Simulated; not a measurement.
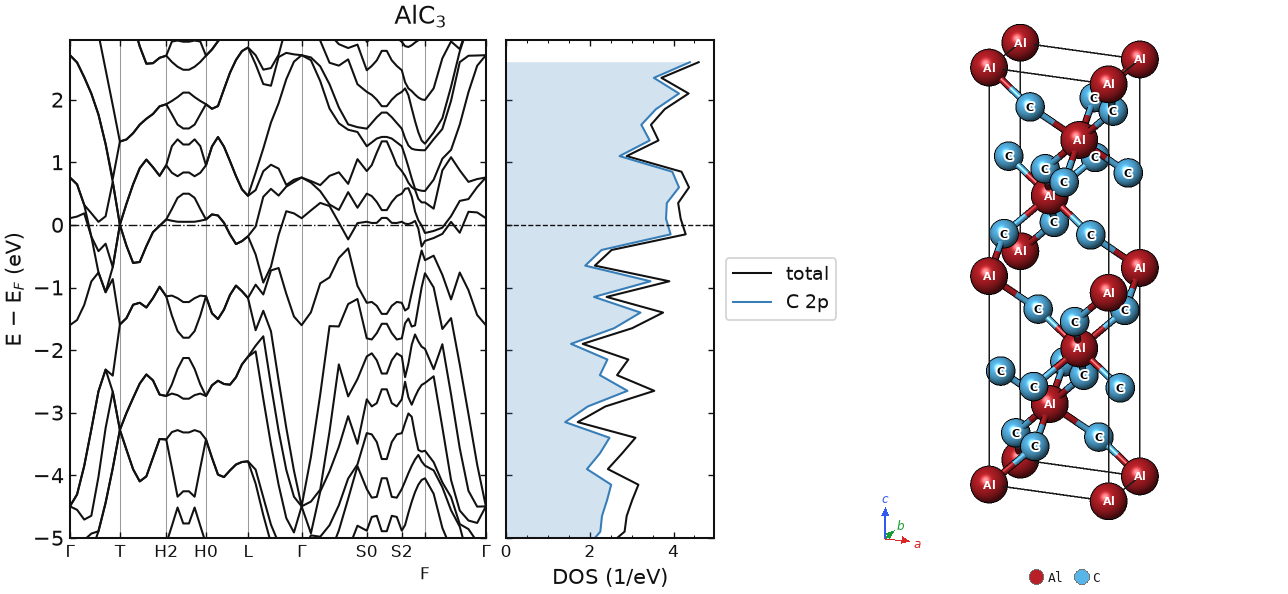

Band structure and density of states, beside the structure. Energies are counted from the Fermi level. The path runs straight from each named point to the next. The partial curves are projected on Löwdin-orthogonalised atomic shells.

Structure: AlC₃, space group R-3c (No. 167), 8 atoms in the cell, a structure borrowed from another compound; a = 4.50 Å, b = 4.50 Å, c = 4.75 Å, α = 118.26°, β = 118.26°, γ = 60.00°.

Method: DFT with r2SCAN, PAW plane waves, no spin polarisation, 8×8×8 k mesh, Fermi-Dirac smearing of 0.1 eV.

> Metal, semiconductor or insulator?

A metal: bands cross the Fermi level along this path.

> Which states dominate at the Fermi level?

By projected weight, the states within 0.3 eV of the Fermi level are C 2p almost alone.

> What is the density of states at the Fermi level?

The density of states at the Fermi level is about 4.2 per eV and cell (mean within 0.25 eV), or 0.53 per atom.

The structure was built from a prototype or by substitution, so it need not be a known phase. The atoms aren't at rest in this cell (largest force 3.0 eV/Å), so the relaxed material can differ. The cell is at 89 GPa in this functional.

The run behind this (8 atoms in its input) took 2 min of wall time on one thread of Arm Neoverse V1. Command: `dft run input.yaml --threads 1 --pin off --max-ram 2560MiB --backend cpu --events-out ev --progress --plain --runs-dir out`. The host was shared with other jobs. The program was a development build.
